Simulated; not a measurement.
# CuF seen along its three axes

CuF in the hexagonal space group P6₃/mmc; a = 3.194 Å and c = 5.156 Å. The picture shows the structure after relaxing cell and atoms with PBEsol.

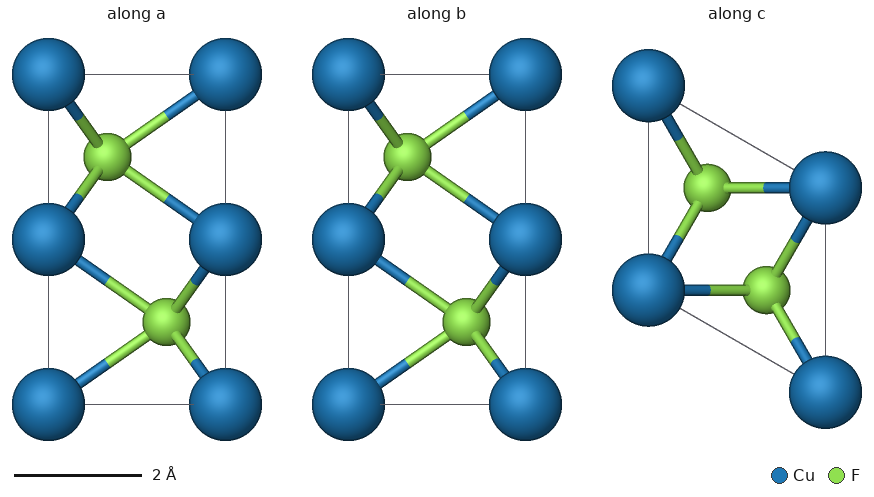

Down c the outline of the cell is a rhombus with angles of 60° and 120°, 3.19 Å on a side. The other two views show the cell's height c = 5.16 Å.

Atoms that lie behind one another merge in such a view: the 14 balls drawn show at 8 places down a, 8 places down b and 6 places down c.

The structure was constructed for the calculation and doesn't come from an experiment.

The run (cell relaxation, PBEsol, CuF, 4 atoms, k-mesh 15×15×8, cutoff 420 eV) took 6.3 s on 4 threads of Arm Neoverse V2, shared host.
